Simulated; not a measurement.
**Molecular dynamics, with input and output: C4H10SSi (part 1 of 2)**

System: C4H10SSi, SMILES CC[SiH]1CC1S.
Method: RKS B3LYP/STO-3G.

It belongs to a series of runs on one base structure; here: dynamics from the start. Figures and captions count atoms from 1; the log counts them from 0 in places.

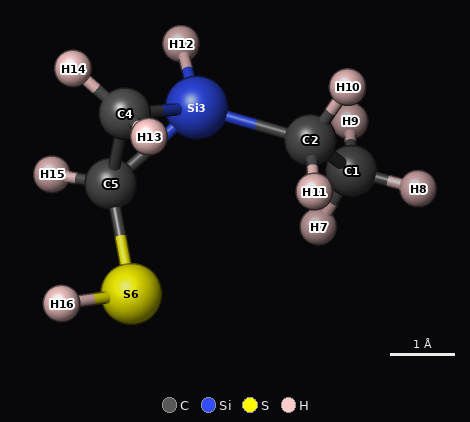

*The starting structure (ball-and-stick view, seen at a tilt; atoms are numbered from 1 in the order of the input).*

Bond lengths as drawn: C–C 1.56 to 1.58 Å, C–H 1.10 Å, C–S 1.81 Å, C–Si 1.84 to 1.88 Å, H–S 1.36 Å and H–Si 1.44 Å.

Results in brief:

| quantity | value |
| --- | --- |
| outcome | finished |
| mean temperature over the second half | 115 K |
| trajectory | 169 steps, 42.25 fs |
| ensemble | nvt_langevin |
| temperature in the input | 200.0 K |
| time step | 0.25 fs |
| potential energy (last step) | −22761.0714 eV |
| mean-field energy (last step) | −22761.0714 eV |
| largest force (length of the vector) (last step) | 1.480 eV/Å |
| hardware | 1 thread of Arm Neoverse V1, 24 GiB of memory available, shared host |
| wall time | 8.4 min |
| peak memory | 0.11 GiB |

Remarks:

So short a trajectory is not equilibrated. The logged temperature at the start can lie below the typed one, since it is counted over all degrees of freedom. The temperature stays far from the 200 K of the thermostat over the second half: the run isn't equilibrated.

Input:
```yaml
crystal:
  periodic: [false, false, false]
  atoms:
    - { symbol: C, position_ang: [-0.486691, -2.075105, -1.304043] }
    - { symbol: C, position_ang: [-0.245185, -1.469167, 0.112012] }
    - { symbol: Si, position_ang: [0.898329, 0.025633, 0.104475] }
    - { symbol: C, position_ang: [0.763339, 1.292362, 1.43055] }
    - { symbol: C, position_ang: [0.202063, 1.736424, 0.017758] }
    - { symbol: S, position_ang: [-1.573199, 2.049564, -0.185447] }
    - { symbol: H, position_ang: [-0.958554, -1.340486, -1.975353] }
    - { symbol: H, position_ang: [-1.150682, -2.951936, -1.242606] }
    - { symbol: H, position_ang: [0.459468, -2.400182, -1.765079] }
    - { symbol: H, position_ang: [0.172228, -2.250731, 0.767376] }
    - { symbol: H, position_ang: [-1.212914, -1.173867, 0.547228] }
    - { symbol: H, position_ang: [2.190278, -0.19144, -0.503745] }
    - { symbol: H, position_ang: [0.010024, 1.165749, 2.215485] }
    - { symbol: H, position_ang: [1.640694, 1.840887, 1.789208] }
    - { symbol: H, position_ang: [0.836549, 2.492714, -0.467465] }
    - { symbol: H, position_ang: [-1.568548, 3.22698, 0.504046] }
basis:
  gaussian: { orbitals: STO-3G }
hamiltonian:
  xc: b3lyp
md:
  timestep: 0.25
  n_steps: 169
  ensemble: nvt_langevin
  temperature: 200.0
  initial_velocities: maxwell_boltzmann
  seed: 750263
  friction: 0.001
scf:
  lower_state_search: "off"
```

Run as:
```bash
dft run input.yaml --threads 1 --pin off --max-ram 2048MiB --backend cpu --events-out ev --progress --plain --runs-dir out
```

The program's output:
```
Engine: dft, aarch64-unknown-linux-gnu
Functional definition: B3LYP
  parameter a0 = 0.2
  parameter ax = 0.72
  parameter ac = 0.81
  exchange = (1 - a0 - ax)*slater_x + ax*b88_x + a0*exact_x
  correlation = (1 - ac)*vwn_rpa_c + ac*lyp_c
these checks for a lower state are left out or cut short: stability, starts, cluster_reference, orbital_swaps, neighbouring_geometries, increment
683 factors; integrals over basis functions are off by at most 1.3e-5 eV
mean field evaluation 1: about -22760.4565 eV, gradient 1.6e1 eV
mean field evaluation 2: about -22760.5726 eV, gradient 1.5e1 eV
mean field evaluation 4: about -22761.3063 eV, gradient 5.7e-1 eV
mean field evaluation 8: about -22761.2158 eV, gradient 1.2e-2 eV
mean field -22761.21582940 eV, -836.4592536242 hartree, gradient 3.8e-6 eV, S^2 0.000000; 0 other end points of the search recorded, 0 dependent functions left out
the calculation of the forces begins
reference -22761.21606470 eV, -836.4592622713 hartree; 32, 32 occupied and 16, 16 virtual orbitals, 683 factors
md step     0: t =     0.00 fs  T =   187.5 K  F+E_penalty+E_count = -22761.21582940 eV  E_kin = 0.387780 eV  (13 SCF iters)
these checks for a lower state are left out or cut short: stability, starts, cluster_reference, orbital_swaps, neighbouring_geometries, increment
683 factors; integrals over basis functions are off by at most 1.3e-5 eV
mean field evaluation 16: about -22761.3042 eV, gradient 3.1e-1 eV
mean field -22761.21309898 eV, -836.4591532831 hartree, gradient 2.5e-6 eV, S^2 0.000000; 0 other end points of the search recorded, 0 dependent functions left out
the calculation of the forces begins
reference -22761.21333431 eV, -836.4591619313 hartree; 32, 32 occupied and 16, 16 virtual orbitals, 683 factors
md step     1: t =     0.25 fs  T =   186.8 K  F+E_penalty+E_count = -22761.21309898 eV  E_kin = 0.386342 eV  (12 SCF iters)
[... from here on the SCF iterations and repeated set-up lines of each step are left out, up to the last step ...]
md step     2: t =     0.50 fs  T =   183.4 K  F+E_penalty+E_count = -22761.20526318 eV  E_kin = 0.379322 eV  (12 SCF iters)
md step     3: t =     0.75 fs  T =   177.9 K  F+E_penalty+E_count = -22761.19307563 eV  E_kin = 0.367882 eV  (12 SCF iters)
md step     4: t =     1.00 fs  T =   172.5 K  F+E_penalty+E_count = -22761.17751834 eV  E_kin = 0.356837 eV  (12 SCF iters)
md step     5: t =     1.25 fs  T =   162.7 K  F+E_penalty+E_count = -22761.15983352 eV  E_kin = 0.336509 eV  (12 SCF iters)
md step     6: t =     1.50 fs  T =   155.6 K  F+E_penalty+E_count = -22761.14147320 eV  E_kin = 0.321765 eV  (12 SCF iters)
md step     7: t =     1.75 fs  T =   147.4 K  F+E_penalty+E_count = -22761.12378953 eV  E_kin = 0.304757 eV  (12 SCF iters)
md step     8: t =     2.00 fs  T =   138.9 K  F+E_penalty+E_count = -22761.10804597 eV  E_kin = 0.287233 eV  (11 SCF iters)
md step     9: t =     2.25 fs  T =   133.6 K  F+E_penalty+E_count = -22761.09507375 eV  E_kin = 0.276312 eV  (11 SCF iters)
md step    10: t =     2.50 fs  T =   131.0 K  F+E_penalty+E_count = -22761.08549358 eV  E_kin = 0.270945 eV  (12 SCF iters)
md step    11: t =     2.75 fs  T =   128.1 K  F+E_penalty+E_count = -22761.07957302 eV  E_kin = 0.264889 eV  (11 SCF iters)
md step    12: t =     3.00 fs  T =   127.6 K  F+E_penalty+E_count = -22761.07724598 eV  E_kin = 0.263831 eV  (12 SCF iters)
md step    13: t =     3.25 fs  T =   128.5 K  F+E_penalty+E_count = -22761.07811199 eV  E_kin = 0.265741 eV  (12 SCF iters)
md step    14: t =     3.50 fs  T =   130.4 K  F+E_penalty+E_count = -22761.08142157 eV  E_kin = 0.269713 eV  (12 SCF iters)
md step    15: t =     3.75 fs  T =   132.1 K  F+E_penalty+E_count = -22761.08608238 eV  E_kin = 0.273204 eV  (12 SCF iters)
md step    16: t =     4.00 fs  T =   135.3 K  F+E_penalty+E_count = -22761.09092184 eV  E_kin = 0.279724 eV  (12 SCF iters)
md step    17: t =     4.25 fs  T =   136.0 K  F+E_penalty+E_count = -22761.09483815 eV  E_kin = 0.281264 eV  (12 SCF iters)
md step    18: t =     4.50 fs  T =   135.5 K  F+E_penalty+E_count = -22761.09683001 eV  E_kin = 0.280314 eV  (12 SCF iters)
md step    19: t =     4.75 fs  T =   135.8 K  F+E_penalty+E_count = -22761.09619647 eV  E_kin = 0.280833 eV  (12 SCF iters)
md step    20: t =     5.00 fs  T =   133.8 K  F+E_penalty+E_count = -22761.09242659 eV  E_kin = 0.276728 eV  (12 SCF iters)
md step    21: t =     5.25 fs  T =   129.4 K  F+E_penalty+E_count = -22761.08538407 eV  E_kin = 0.267611 eV  (12 SCF iters)
md step    22: t =     5.50 fs  T =   125.0 K  F+E_penalty+E_count = -22761.07526903 eV  E_kin = 0.258561 eV  (12 SCF iters)
md step    23: t =     5.75 fs  T =   120.7 K  F+E_penalty+E_count = -22761.06253109 eV  E_kin = 0.249697 eV  (12 SCF iters)
md step    24: t =     6.00 fs  T =   114.2 K  F+E_penalty+E_count = -22761.04787879 eV  E_kin = 0.236176 eV  (12 SCF iters)
md step    25: t =     6.25 fs  T =   107.8 K  F+E_penalty+E_count = -22761.03237001 eV  E_kin = 0.222995 eV  (12 SCF iters)
md step    26: t =     6.50 fs  T =   100.9 K  F+E_penalty+E_count = -22761.01731507 eV  E_kin = 0.208743 eV  (12 SCF iters)
md step    27: t =     6.75 fs  T =    95.9 K  F+E_penalty+E_count = -22761.00435504 eV  E_kin = 0.198272 eV  (12 SCF iters)
md step    28: t =     7.00 fs  T =    91.0 K  F+E_penalty+E_count = -22760.99488144 eV  E_kin = 0.188295 eV  (12 SCF iters)
md step    29: t =     7.25 fs  T =    87.7 K  F+E_penalty+E_count = -22760.98999457 eV  E_kin = 0.181296 eV  (12 SCF iters)
md step    30: t =     7.50 fs  T =    87.6 K  F+E_penalty+E_count = -22760.99045555 eV  E_kin = 0.181255 eV  (12 SCF iters)
md step    31: t =     7.75 fs  T =    90.5 K  F+E_penalty+E_count = -22760.99616867 eV  E_kin = 0.187228 eV  (12 SCF iters)
md step    32: t =     8.00 fs  T =    96.3 K  F+E_penalty+E_count = -22761.00659838 eV  E_kin = 0.199245 eV  (12 SCF iters)
md step    33: t =     8.25 fs  T =   102.7 K  F+E_penalty+E_count = -22761.02034547 eV  E_kin = 0.212499 eV  (12 SCF iters)
md step    34: t =     8.50 fs  T =   110.6 K  F+E_penalty+E_count = -22761.03601632 eV  E_kin = 0.228690 eV  (12 SCF iters)
md step    35: t =     8.75 fs  T =   118.5 K  F+E_penalty+E_count = -22761.05216068 eV  E_kin = 0.245116 eV  (12 SCF iters)
md step    36: t =     9.00 fs  T =   125.0 K  F+E_penalty+E_count = -22761.06704735 eV  E_kin = 0.258614 eV  (12 SCF iters)
md step    37: t =     9.25 fs  T =   130.2 K  F+E_penalty+E_count = -22761.07939820 eV  E_kin = 0.269255 eV  (12 SCF iters)
md step    38: t =     9.50 fs  T =   135.3 K  F+E_penalty+E_count = -22761.08839110 eV  E_kin = 0.279848 eV  (12 SCF iters)
md step    39: t =     9.75 fs  T =   138.3 K  F+E_penalty+E_count = -22761.09352453 eV  E_kin = 0.286024 eV  (12 SCF iters)
md step    40: t =    10.00 fs  T =   138.5 K  F+E_penalty+E_count = -22761.09465542 eV  E_kin = 0.286378 eV  (12 SCF iters)
md step    41: t =    10.25 fs  T =   138.2 K  F+E_penalty+E_count = -22761.09203638 eV  E_kin = 0.285754 eV  (12 SCF iters)
md step    42: t =    10.50 fs  T =   135.5 K  F+E_penalty+E_count = -22761.08626294 eV  E_kin = 0.280218 eV  (12 SCF iters)
md step    43: t =    10.75 fs  T =   131.5 K  F+E_penalty+E_count = -22761.07839669 eV  E_kin = 0.272028 eV  (12 SCF iters)
md step    44: t =    11.00 fs  T =   129.9 K  F+E_penalty+E_count = -22761.06950070 eV  E_kin = 0.268580 eV  (12 SCF iters)
md step    45: t =    11.25 fs  T =   128.3 K  F+E_penalty+E_count = -22761.06068880 eV  E_kin = 0.265292 eV  (12 SCF iters)
md step    46: t =    11.50 fs  T =   126.3 K  F+E_penalty+E_count = -22761.05307253 eV  E_kin = 0.261182 eV  (12 SCF iters)
md step    47: t =    11.75 fs  T =   121.9 K  F+E_penalty+E_count = -22761.04736984 eV  E_kin = 0.252127 eV  (12 SCF iters)
md step    48: t =    12.00 fs  T =   119.2 K  F+E_penalty+E_count = -22761.04452094 eV  E_kin = 0.246592 eV  (12 SCF iters)
md step    49: t =    12.25 fs  T =   119.8 K  F+E_penalty+E_count = -22761.04481077 eV  E_kin = 0.247683 eV  (12 SCF iters)
md step    50: t =    12.50 fs  T =   121.5 K  F+E_penalty+E_count = -22761.04785949 eV  E_kin = 0.251360 eV  (12 SCF iters)
md step    51: t =    12.75 fs  T =   123.0 K  F+E_penalty+E_count = -22761.05373480 eV  E_kin = 0.254303 eV  (12 SCF iters)
md step    52: t =    13.00 fs  T =   127.9 K  F+E_penalty+E_count = -22761.06198663 eV  E_kin = 0.264480 eV  (12 SCF iters)
md step    53: t =    13.25 fs  T =   132.6 K  F+E_penalty+E_count = -22761.07175839 eV  E_kin = 0.274198 eV  (12 SCF iters)
md step    54: t =    13.50 fs  T =   137.2 K  F+E_penalty+E_count = -22761.08228416 eV  E_kin = 0.283832 eV  (12 SCF iters)
md step    55: t =    13.75 fs  T =   141.8 K  F+E_penalty+E_count = -22761.09257115 eV  E_kin = 0.293241 eV  (12 SCF iters)
md step    56: t =    14.00 fs  T =   147.2 K  F+E_penalty+E_count = -22761.10167880 eV  E_kin = 0.304352 eV  (12 SCF iters)
md step    57: t =    14.25 fs  T =   149.1 K  F+E_penalty+E_count = -22761.10872096 eV  E_kin = 0.308461 eV  (12 SCF iters)
md step    58: t =    14.50 fs  T =   151.0 K  F+E_penalty+E_count = -22761.11296402 eV  E_kin = 0.312303 eV  (12 SCF iters)
md step    59: t =    14.75 fs  T =   151.9 K  F+E_penalty+E_count = -22761.11384838 eV  E_kin = 0.314084 eV  (12 SCF iters)
md step    60: t =    15.00 fs  T =   151.9 K  F+E_penalty+E_count = -22761.11120816 eV  E_kin = 0.314207 eV  (12 SCF iters)
md step    61: t =    15.25 fs  T =   150.1 K  F+E_penalty+E_count = -22761.10503234 eV  E_kin = 0.310505 eV  (12 SCF iters)
md step    62: t =    15.50 fs  T =   145.9 K  F+E_penalty+E_count = -22761.09566401 eV  E_kin = 0.301770 eV  (12 SCF iters)
md step    63: t =    15.75 fs  T =   139.0 K  F+E_penalty+E_count = -22761.08402947 eV  E_kin = 0.287518 eV  (12 SCF iters)
md step    64: t =    16.00 fs  T =   131.5 K  F+E_penalty+E_count = -22761.07130806 eV  E_kin = 0.272061 eV  (12 SCF iters)
md step    65: t =    16.25 fs  T =   124.0 K  F+E_penalty+E_count = -22761.05880375 eV  E_kin = 0.256452 eV  (12 SCF iters)
md step    66: t =    16.50 fs  T =   118.5 K  F+E_penalty+E_count = -22761.04776625 eV  E_kin = 0.244987 eV  (12 SCF iters)
md step    67: t =    16.75 fs  T =   114.6 K  F+E_penalty+E_count = -22761.03930954 eV  E_kin = 0.236934 eV  (12 SCF iters)
md step    68: t =    17.00 fs  T =   111.9 K  F+E_penalty+E_count = -22761.03454295 eV  E_kin = 0.231343 eV  (11 SCF iters)
md step    69: t =    17.25 fs  T =   113.7 K  F+E_penalty+E_count = -22761.03399970 eV  E_kin = 0.235067 eV  (12 SCF iters)
md step    70: t =    17.50 fs  T =   113.4 K  F+E_penalty+E_count = -22761.03771972 eV  E_kin = 0.234517 eV  (12 SCF iters)
md step    71: t =    17.75 fs  T =   117.6 K  F+E_penalty+E_count = -22761.04527064 eV  E_kin = 0.243168 eV  (12 SCF iters)
md step    72: t =    18.00 fs  T =   122.3 K  F+E_penalty+E_count = -22761.05545855 eV  E_kin = 0.252882 eV  (12 SCF iters)
md step    73: t =    18.25 fs  T =   127.1 K  F+E_penalty+E_count = -22761.06679377 eV  E_kin = 0.262952 eV  (12 SCF iters)
md step    74: t =    18.50 fs  T =   133.9 K  F+E_penalty+E_count = -22761.07771428 eV  E_kin = 0.276873 eV  (12 SCF iters)
md step    75: t =    18.75 fs  T =   138.4 K  F+E_penalty+E_count = -22761.08668191 eV  E_kin = 0.286249 eV  (12 SCF iters)
md step    76: t =    19.00 fs  T =   140.2 K  F+E_penalty+E_count = -22761.09239073 eV  E_kin = 0.289977 eV  (12 SCF iters)
md step    77: t =    19.25 fs  T =   141.5 K  F+E_penalty+E_count = -22761.09420944 eV  E_kin = 0.292623 eV  (12 SCF iters)
md step    78: t =    19.50 fs  T =   141.6 K  F+E_penalty+E_count = -22761.09190108 eV  E_kin = 0.292818 eV  (12 SCF iters)
md step    79: t =    19.75 fs  T =   140.3 K  F+E_penalty+E_count = -22761.08564352 eV  E_kin = 0.290245 eV  (12 SCF iters)
md step    80: t =    20.00 fs  T =   134.9 K  F+E_penalty+E_count = -22761.07607084 eV  E_kin = 0.278981 eV  (12 SCF iters)
md step    81: t =    20.25 fs  T =   129.9 K  F+E_penalty+E_count = -22761.06409743 eV  E_kin = 0.268648 eV  (12 SCF iters)
md step    82: t =    20.50 fs  T =   123.1 K  F+E_penalty+E_count = -22761.05085129 eV  E_kin = 0.254654 eV  (12 SCF iters)
md step    83: t =    20.75 fs  T =   116.6 K  F+E_penalty+E_count = -22761.03757141 eV  E_kin = 0.241135 eV  (12 SCF iters)
md step    84: t =    21.00 fs  T =   110.5 K  F+E_penalty+E_count = -22761.02554276 eV  E_kin = 0.228531 eV  (12 SCF iters)
md step    85: t =    21.25 fs  T =   106.4 K  F+E_penalty+E_count = -22761.01577205 eV  E_kin = 0.219992 eV  (12 SCF iters)
md step    86: t =    21.50 fs  T =   102.6 K  F+E_penalty+E_count = -22761.00902664 eV  E_kin = 0.212139 eV  (12 SCF iters)
md step    87: t =    21.75 fs  T =   100.6 K  F+E_penalty+E_count = -22761.00569060 eV  E_kin = 0.208144 eV  (12 SCF iters)
md step    88: t =    22.00 fs  T =   100.2 K  F+E_penalty+E_count = -22761.00570847 eV  E_kin = 0.207253 eV  (12 SCF iters)
md step    89: t =    22.25 fs  T =   100.6 K  F+E_penalty+E_count = -22761.00879215 eV  E_kin = 0.207996 eV  (12 SCF iters)
md step    90: t =    22.50 fs  T =   104.4 K  F+E_penalty+E_count = -22761.01480398 eV  E_kin = 0.215959 eV  (12 SCF iters)
md step    91: t =    22.75 fs  T =   108.3 K  F+E_penalty+E_count = -22761.02322089 eV  E_kin = 0.223947 eV  (12 SCF iters)
md step    92: t =    23.00 fs  T =   111.8 K  F+E_penalty+E_count = -22761.03297398 eV  E_kin = 0.231134 eV  (12 SCF iters)
md step    93: t =    23.25 fs  T =   116.2 K  F+E_penalty+E_count = -22761.04313230 eV  E_kin = 0.240361 eV  (12 SCF iters)
md step    94: t =    23.50 fs  T =   118.8 K  F+E_penalty+E_count = -22761.05269118 eV  E_kin = 0.245639 eV  (12 SCF iters)
md step    95: t =    23.75 fs  T =   124.7 K  F+E_penalty+E_count = -22761.06079634 eV  E_kin = 0.257974 eV  (12 SCF iters)
md step    96: t =    24.00 fs  T =   128.0 K  F+E_penalty+E_count = -22761.06685609 eV  E_kin = 0.264656 eV  (12 SCF iters)
md step    97: t =    24.25 fs  T =   130.1 K  F+E_penalty+E_count = -22761.07034601 eV  E_kin = 0.269050 eV  (12 SCF iters)
md step    98: t =    24.50 fs  T =   132.3 K  F+E_penalty+E_count = -22761.07089868 eV  E_kin = 0.273639 eV  (12 SCF iters)
md step    99: t =    24.75 fs  T =   129.8 K  F+E_penalty+E_count = -22761.06820208 eV  E_kin = 0.268522 eV  (12 SCF iters)
md step   100: t =    25.00 fs  T =   126.8 K  F+E_penalty+E_count = -22761.06252100 eV  E_kin = 0.262270 eV  (12 SCF iters)
md step   101: t =    25.25 fs  T =   122.8 K  F+E_penalty+E_count = -22761.05454402 eV  E_kin = 0.253917 eV  (12 SCF iters)
md step   102: t =    25.50 fs  T =   118.3 K  F+E_penalty+E_count = -22761.04502268 eV  E_kin = 0.244750 eV  (12 SCF iters)
md step   103: t =    25.75 fs  T =   113.3 K  F+E_penalty+E_count = -22761.03518497 eV  E_kin = 0.234420 eV  (12 SCF iters)
md step   104: t =    26.00 fs  T =   108.3 K  F+E_penalty+E_count = -22761.02658322 eV  E_kin = 0.223879 eV  (12 SCF iters)
md step   105: t =    26.25 fs  T =   106.9 K  F+E_penalty+E_count = -22761.02036016 eV  E_kin = 0.221108 eV  (12 SCF iters)
md step   106: t =    26.50 fs  T =   106.6 K  F+E_penalty+E_count = -22761.01736618 eV  E_kin = 0.220489 eV  (12 SCF iters)
md step   107: t =    26.75 fs  T =   108.2 K  F+E_penalty+E_count = -22761.01808699 eV  E_kin = 0.223811 eV  (12 SCF iters)
md step   108: t =    27.00 fs  T =   110.4 K  F+E_penalty+E_count = -22761.02288918 eV  E_kin = 0.228320 eV  (12 SCF iters)
md step   109: t =    27.25 fs  T =   113.5 K  F+E_penalty+E_count = -22761.03147311 eV  E_kin = 0.234827 eV  (12 SCF iters)
md step   110: t =    27.50 fs  T =   117.3 K  F+E_penalty+E_count = -22761.04288250 eV  E_kin = 0.242550 eV  (12 SCF iters)
md step   111: t =    27.75 fs  T =   123.8 K  F+E_penalty+E_count = -22761.05616718 eV  E_kin = 0.255963 eV  (12 SCF iters)
md step   112: t =    28.00 fs  T =   128.7 K  F+E_penalty+E_count = -22761.06974446 eV  E_kin = 0.266186 eV  (12 SCF iters)
md step   113: t =    28.25 fs  T =   136.2 K  F+E_penalty+E_count = -22761.08188672 eV  E_kin = 0.281660 eV  (12 SCF iters)
md step   114: t =    28.50 fs  T =   139.8 K  F+E_penalty+E_count = -22761.09131723 eV  E_kin = 0.289158 eV  (12 SCF iters)
md step   115: t =    28.75 fs  T =   141.9 K  F+E_penalty+E_count = -22761.09711879 eV  E_kin = 0.293506 eV  (12 SCF iters)
md step   116: t =    29.00 fs  T =   141.9 K  F+E_penalty+E_count = -22761.09891424 eV  E_kin = 0.293407 eV  (12 SCF iters)
md step   117: t =    29.25 fs  T =   141.3 K  F+E_penalty+E_count = -22761.09672827 eV  E_kin = 0.292192 eV  (12 SCF iters)
md step   118: t =    29.50 fs  T =   137.0 K  F+E_penalty+E_count = -22761.09093635 eV  E_kin = 0.283344 eV  (12 SCF iters)
md step   119: t =    29.75 fs  T =   132.3 K  F+E_penalty+E_count = -22761.08232963 eV  E_kin = 0.273698 eV  (12 SCF iters)
md step   120: t =    30.00 fs  T =   126.9 K  F+E_penalty+E_count = -22761.07189643 eV  E_kin = 0.262419 eV  (12 SCF iters)
md step   121: t =    30.25 fs  T =   121.7 K  F+E_penalty+E_count = -22761.06052083 eV  E_kin = 0.251601 eV  (12 SCF iters)
md step   122: t =    30.50 fs  T =   115.3 K  F+E_penalty+E_count = -22761.04923097 eV  E_kin = 0.238462 eV  (12 SCF iters)
md step   123: t =    30.75 fs  T =   110.2 K  F+E_penalty+E_count = -22761.03918863 eV  E_kin = 0.227921 eV  (12 SCF iters)
md step   124: t =    31.00 fs  T =   106.5 K  F+E_penalty+E_count = -22761.03120477 eV  E_kin = 0.220213 eV  (12 SCF iters)
```
